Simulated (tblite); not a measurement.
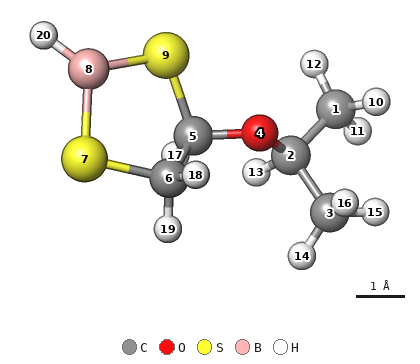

**Figure 1.** The starting structure (ball-and-stick view, seen at a tilt; atoms are numbered from 1 in the order of the input). Bond lengths as drawn: B–H 1.18 Å, B–S 1.88 to 1.89 Å, C–C 1.49 to 1.52 Å, C–H 1.09 to 1.14 Å, C–O 1.37 to 1.40 Å and C–S 1.81 to 1.84 Å.

## Run report: C5H11BOS2, geometry relaxation

The run: geometry relaxation of C5H11BOS2. Method and program: GFN2-xTB geometry optimisation, gas phase (tblite 0.8.0).

It belongs to a series of runs on one base structure; here: H on C replaced by OiPr.

### The input
```
{"job": {"kind": "relax", "xc": "GFN2-xTB", "basis": "xTB"}, "charge": 0, "multiplicity": 1}
C     -2.278100     1.054500     0.518000
C     -1.273600    -0.030800     0.341100
C     -1.987000    -1.192300    -0.323200
O     -0.205600     0.301900    -0.455600
C      1.046900     0.138000     0.144300
C      1.839900    -0.868100    -0.653500
S      3.607100    -0.627200    -0.207100
B      3.679000     1.263500    -0.210300
S      1.871500     1.746000    -0.011100
H     -2.788600     1.226800    -0.441000
H     -3.095300     0.703600     1.217500
H     -1.884300     1.985900     0.945000
H     -0.945700    -0.382700     1.378600
H     -1.582900    -2.135600     0.043800
H     -3.084400    -1.060300    -0.142900
H     -1.860200    -1.043100    -1.421700
H      1.000200    -0.228200     1.175700
H      1.686000    -0.825000    -1.733100
H      1.621700    -1.906000    -0.269200
H      4.628200     1.889800     0.101500
```

The first line tells a small driver script what to run in tblite; the rest is the geometry in Å.

Run as:
```bash
OMP_NUM_THREADS=1 python <driver script> task.json out
```

### Output
```
step      E/eV     max force
  0    -765.14650    2.722
  1    -765.55131    1.734
  2    -765.77240    1.194
  3    -765.87995    0.852
  4    -765.96773    0.703
  5    -766.01224    0.584
  6    -766.04610    0.354
  7    -766.06152    0.243
  8    -766.06983    0.194
  9    -766.07726    0.212
 10    -766.08327    0.174
 11    -766.08850    0.150
 12    -766.09329    0.148
 13    -766.09905    0.179
 14    -766.10568    0.190
 15    -766.11131    0.163
 16    -766.11509    0.123
 17    -766.11759    0.109
 18    -766.11958    0.124
 19    -766.12151    0.104
 20    -766.12336    0.098
 21    -766.12525    0.095
 22    -766.12719    0.109
 23    -766.12896    0.102
 24    -766.13048    0.089
 25    -766.13214    0.089
 26    -766.13442    0.105
 27    -766.13735    0.150
 28    -766.14029    0.178
 29    -766.14255    0.144
 30    -766.14445    0.123
 31    -766.14685    0.168
 32    -766.15017    0.172
 33    -766.15431    0.196
 34    -766.15890    0.173
 35    -766.16362    0.170
 36    -766.16807    0.162
 37    -766.17179    0.192
 38    -766.17323    0.272
 39    -766.17812    0.168
 40    -766.18090    0.136
 41    -766.18379    0.113
 42    -766.18618    0.112
 43    -766.18854    0.099
 44    -766.18997    0.102
 45    -766.19062    0.110
 46    -766.19154    0.077
 47    -766.19254    0.081
 48    -766.19369    0.081
 49    -766.19466    0.081
 50    -766.19588    0.075
 51    -766.19709    0.089
 52    -766.19835    0.086
 53    -766.19958    0.080
 54    -766.20088    0.080
 55    -766.20226    0.076
 56    -766.20361    0.081
 57    -766.20492    0.097
 58    -766.20627    0.099
 59    -766.20772    0.100
 60    -766.20923    0.103
 61    -766.21070    0.093
 62    -766.21237    0.113
 63    -766.21459    0.111
 64    -766.21819    0.105
 65    -766.22179    0.137
 66    -766.22670    0.143
 67    -766.23082    0.145
 68    -766.23470    0.145
 69    -766.23840    0.141
 70    -766.24221    0.204
 71    -766.24700    0.224
 72    -766.25249    0.158
 73    -766.25845    0.135
 74    -766.26207    0.111
 75    -766.26612    0.104
 76    -766.26806    0.104
 77    -766.26990    0.100
 78    -766.27167    0.089
 79    -766.27339    0.077
 80    -766.27465    0.095
 81    -766.27578    0.060
 82    -766.27680    0.056
 83    -766.27742    0.066
 84    -766.27816    0.065
 85    -766.27927    0.074
 86    -766.28026    0.067
 87    -766.28138    0.059
 88    -766.28222    0.058
 89    -766.28275    0.046
 90    -766.28308    0.033
 91    -766.28330    0.029
 92    -766.28341    0.019
 93    -766.28347    0.017
 94    -766.28351    0.014
 95    -766.28356    0.013
 96    -766.28361    0.015
 97    -766.28364    0.012
 98    -766.28367    0.013
 99    -766.28371    0.015
100    -766.28376    0.017
101    -766.28383    0.021
102    -766.28392    0.021
103    -766.28402    0.022
104    -766.28413    0.021
105    -766.28422    0.020
106    -766.28429    0.016
107    -766.28436    0.015
108    -766.28441    0.012
109    -766.28445    0.011
110    -766.28448    0.010
```

### Trajectory as extended XYZ (Å, eV, eV/Å), 5 of the 111 frames kept, from step=0 to step=110
```
20
Properties=species:S:1:pos:R:3:forces:R:3 step=0 energy=-765.14650
C    -2.2781    1.0545    0.5180   -1.7930   0.9370   0.6760
C    -1.2736   -0.0308    0.3411   -0.7590  -1.3140   1.7320
C    -1.9870   -1.1923   -0.3232   -1.1600   0.0980  -0.8120
O    -0.2056    0.3019   -0.4556    1.3030   0.3680   0.3740
C     1.0469    0.1380    0.1443   -0.2150  -0.2920  -1.3810
C     1.8399   -0.8681   -0.6535    0.6540  -1.3610   0.7890
S     3.6071   -0.6272   -0.2071    0.7000   1.1950  -0.5130
B     3.6790    1.2635   -0.2103   -1.9280  -1.6470   0.9900
S     1.8715    1.7460   -0.0111    1.8010   1.1730   0.0940
H    -2.7886    1.2268   -0.4410    0.3780   0.3500   0.2720
H    -3.0953    0.7036    1.2175    0.9310   0.3200  -0.5550
H    -1.8843    1.9859    0.9450    0.0240  -0.2720  -0.3760
H    -0.9457   -0.3827    1.3786   -0.0630   0.4790  -0.9080
H    -1.5829   -2.1356    0.0438   -0.3790   0.0030  -0.4480
H    -3.0844   -1.0603   -0.1429    0.9330  -0.7670   0.0160
H    -1.8602   -1.0431   -1.4217    0.0620  -0.5340   0.7750
H     1.0002   -0.2282    1.1757   -0.0580   0.5100   0.1570
H     1.6860   -0.8250   -1.7331    0.0520   0.1840   0.1920
H     1.6217   -1.9060   -0.2692    0.0740   0.8360  -0.5940
H     4.6282    1.8898    0.1015   -0.5560  -0.2640  -0.4800
20
Properties=species:S:1:pos:R:3:forces:R:3 step=28 energy=-766.14029
C    -2.2489    1.1197    0.4839    0.0290  -0.0060   0.0060
C    -1.3409   -0.1009    0.3684   -0.0050   0.0420  -0.0360
C    -2.0292   -1.2751   -0.3277   -0.0190  -0.0160   0.0160
O    -0.1980    0.2570   -0.4093   -0.0810  -0.0320  -0.0170
C     1.0464    0.1583    0.1611   -0.0890  -0.0230   0.0270
C     1.8754   -0.8494   -0.6202    0.0100   0.0380   0.0040
S     3.6537   -0.5988   -0.3415    0.1520   0.0900  -0.0180
B     3.5386    1.1563   -0.0672    0.0660   0.0440   0.0230
S     1.9112    1.8183    0.1379    0.0610  -0.0360  -0.0200
H    -2.6304    1.3862   -0.4979   -0.0240  -0.0080   0.0280
H    -3.0737    0.9127    1.1594   -0.0390  -0.0050  -0.0380
H    -1.6781    1.9594    0.8718   -0.0020   0.0270   0.0040
H    -1.0115   -0.4114    1.3715   -0.0390   0.0520  -0.0050
H    -1.5059   -2.2050   -0.1181   -0.0160  -0.0110  -0.0160
H    -3.0576   -1.3593    0.0067   -0.0260  -0.0510   0.0470
H    -2.0212   -1.1141   -1.4022   -0.0240   0.0650   0.0060
H     0.9917   -0.0979    1.2284    0.0320  -0.0660   0.0150
H     1.6659   -0.7057   -1.6821    0.0470  -0.0550  -0.0210
H     1.6225   -1.8682   -0.3316   -0.0130  -0.0110  -0.0040
H     4.4848    1.8285    0.0057   -0.0210  -0.0370  -0.0020
20
Properties=species:S:1:pos:R:3:forces:R:3 step=55 energy=-766.20226
C    -2.1598    1.1899    0.3545    0.0060   0.0160   0.0260
C    -1.3513   -0.1050    0.3501    0.0270   0.0380   0.0040
C    -2.1543   -1.2665   -0.2361    0.0080   0.0590   0.0390
O    -0.1694    0.0454   -0.4373    0.0180  -0.0320  -0.0510
C     1.0559   -0.0021    0.1802   -0.0010   0.0410   0.0030
C     1.9839   -0.8774   -0.6528   -0.0250   0.0180  -0.0340
S     3.7468   -0.4457   -0.4604   -0.0120   0.0300   0.0500
B     3.4822    1.2486    0.0070   -0.0200  -0.0060  -0.0010
S     1.8116    1.7166    0.3458   -0.0030   0.0150   0.0070
H    -2.4231    1.4755   -0.6609    0.0300  -0.0560   0.0100
H    -3.0688    1.0443    0.9313   -0.0250   0.0080  -0.0060
H    -1.5887    1.9997    0.8008    0.0620  -0.0150  -0.0040
H    -1.0550   -0.3510    1.3808   -0.0290  -0.0070   0.0010
H    -1.5052   -2.1257   -0.3902   -0.0450  -0.0050   0.0340
H    -2.9555   -1.5349    0.4446   -0.0400  -0.0470   0.0040
H    -2.5831   -0.9797   -1.1916    0.0310   0.0030  -0.0280
H     0.9867   -0.3589    1.2172   -0.0010  -0.0220   0.0130
H     1.7238   -0.7347   -1.7017    0.0050  -0.0190  -0.0730
H     1.8534   -1.9268   -0.3905    0.0470   0.0060   0.0000
H     4.3649    1.9991    0.1062   -0.0320  -0.0260   0.0070
20
Properties=species:S:1:pos:R:3:forces:R:3 step=82 energy=-766.27680
C    -1.9051    1.2046    0.2909    0.0010   0.0010   0.0120
C    -1.3367   -0.2099    0.3606    0.0130   0.0270   0.0160
C    -2.3460   -1.2545   -0.1044    0.0340   0.0360  -0.0130
O    -0.1884   -0.3489   -0.4825   -0.0170   0.0070   0.0310
C     1.0404   -0.1663    0.0876   -0.0020  -0.0050  -0.0160
C     2.0813   -0.8405   -0.7917   -0.0120  -0.0040   0.0110
S     3.7585   -0.2172   -0.4261    0.0110   0.0030   0.0270
B     3.2560    1.3913    0.1399    0.0150  -0.0350  -0.0120
S     1.5158    1.6523    0.2989    0.0140  -0.0280   0.0270
H    -2.1222    1.4671   -0.7409   -0.0190  -0.0230   0.0010
H    -2.8191    1.2554    0.8770    0.0070   0.0200  -0.0220
H    -1.1918    1.9222    0.6877   -0.0060   0.0030  -0.0170
H    -1.0355   -0.4206    1.3978   -0.0030  -0.0540   0.0150
H    -1.8919   -2.2410   -0.0684   -0.0400  -0.0300  -0.0040
H    -3.2260   -1.2394    0.5312    0.0050   0.0040   0.0060
H    -2.6386   -1.0438   -1.1287   -0.0130  -0.0070  -0.0120
H     1.0813   -0.5521    1.1191   -0.0190  -0.0150   0.0000
H     1.8508   -0.6376   -1.8390    0.0270   0.0300   0.0040
H     2.0785   -1.9186   -0.6285    0.0050   0.0450  -0.0030
H     4.0335    2.2083    0.4163   -0.0010   0.0260  -0.0500
20
Properties=species:S:1:pos:R:3:forces:R:3 step=110 energy=-766.28448
C    -1.8928    1.1961    0.2882    0.0010   0.0050   0.0020
C    -1.3371   -0.2229    0.3715   -0.0030   0.0060   0.0010
C    -2.3592   -1.2446   -0.1164   -0.0040  -0.0010   0.0040
O    -0.1798   -0.3698   -0.4567    0.0030   0.0080  -0.0060
C     1.0472   -0.1877    0.1198   -0.0010  -0.0060  -0.0010
C     2.0897   -0.8321   -0.7788    0.0040   0.0010  -0.0010
S     3.7679   -0.2076   -0.4190    0.0040  -0.0030  -0.0030
B     3.2543    1.4030    0.1266   -0.0020   0.0010   0.0000
S     1.5170    1.6293    0.3550    0.0000   0.0030   0.0040
H    -2.1451    1.4274   -0.7433   -0.0050   0.0030   0.0030
H    -2.7862    1.2762    0.9014    0.0050   0.0030  -0.0040
H    -1.1602    1.9190    0.6360    0.0010  -0.0050   0.0040
H    -1.0554   -0.4477    1.4117    0.0000  -0.0060  -0.0020
H    -1.9450   -2.2482   -0.0689    0.0100  -0.0010   0.0010
H    -3.2519   -1.2003    0.5002   -0.0080   0.0050   0.0000
H    -2.6249   -1.0278   -1.1471   -0.0010  -0.0070  -0.0040
H     1.0879   -0.5938    1.1435   -0.0040  -0.0040  -0.0010
H     1.8545   -0.5953   -1.8181    0.0030  -0.0040   0.0020
H     2.0946   -1.9132   -0.6488    0.0010   0.0020   0.0040
H     4.0194    2.2504    0.3401   -0.0030   0.0020  -0.0030
```

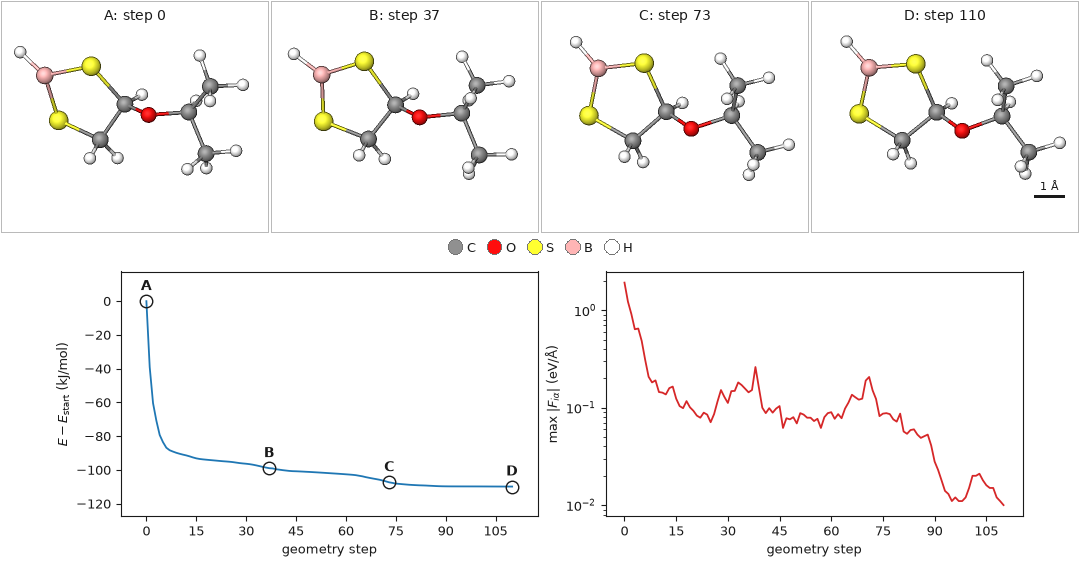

**Figure 2.** Frames of the relaxation (ball-and-stick view, seen at a tilt) above the curves, on which the letters mark them (steps are counted from 0).

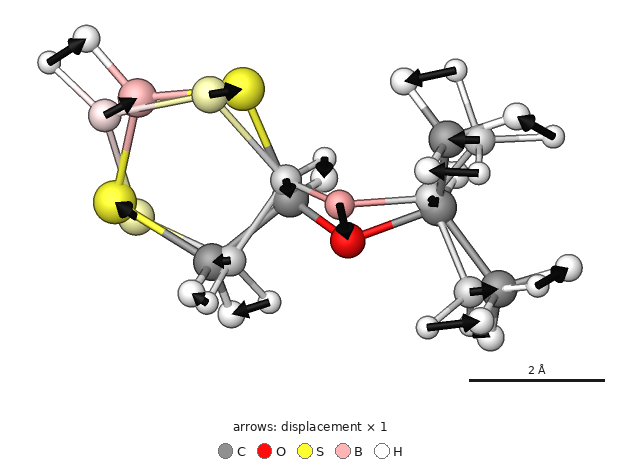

**Figure 3.** Start (faint) and end (solid) with the displacements as black arrows, at true length (ball-and-stick view, seen at a tilt). The two geometries are laid on each other by the best rigid fit. H16 moves most after the best rigid fit: 0.81 Å. Largest moves by element: H 0.81 Å, O 0.68 Å, B 0.55 Å, S 0.51 Å, C 0.48 Å. Distances before and after: S7–B8 1.892 → 1.776 Å, B8–S9 1.881 → 1.767 Å, C5–S9 1.814 → 1.891 Å, C2–O4 1.373 → 1.431 Å. Among the angles that change: S7–B8–S9 102.7° → 116.1°, S9–C5–H17 113.4° → 103.3°, O4–C5–S9 105.5° → 113.8°. The energy falls by 109.8 kJ/mol in 110 geometry steps. Largest force component: 1.9 eV/Å at the start, 0.01 eV/Å at the end. (Atoms are counted from 1 in the order of the input.)

### Summary

- outcome: converged
- total energy: −766.2845 eV
- hardware: 1 CPU thread, shared host
- wall time: 1.7 s
- peak memory: 0.18 GiB

Hardware used: one thread of Arm Neoverse N1. The machine was shared with other jobs.
